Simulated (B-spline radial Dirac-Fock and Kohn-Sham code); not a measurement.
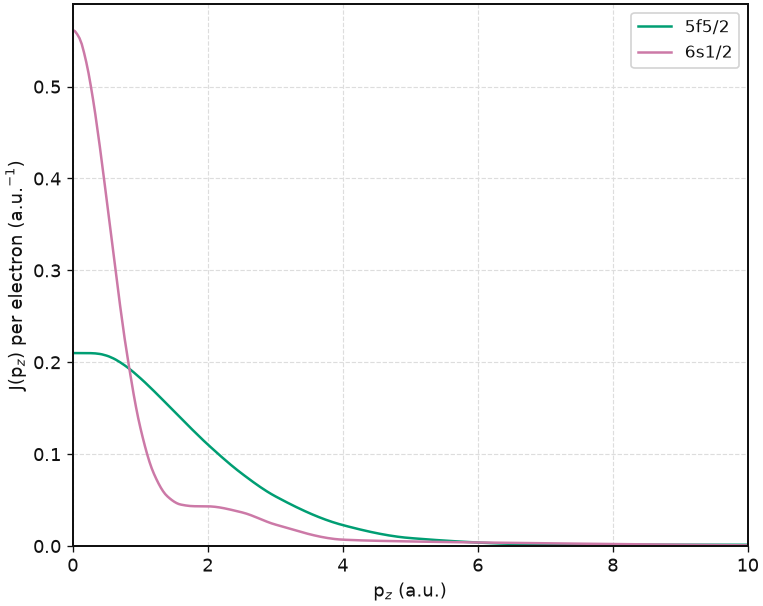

Compton profiles of the subshells 5f5/2 and 6s1/2, per electron. System: neutral plutonium, configuration [Rn] 5f8, which is not the ground configuration. The calculation used the impulse approximation on Dirac–Fock orbitals (average of configuration) (a B-spline radial atomic code). Open shells are averaged over j.

Which of the subshells shown has the highest J(0), and what does that say?

Answer. 6s1/2, J(0) = 0.562 a.u.⁻¹. J(0) is half the mean of 1/p, so of those shown it has the most weight at low momentum.
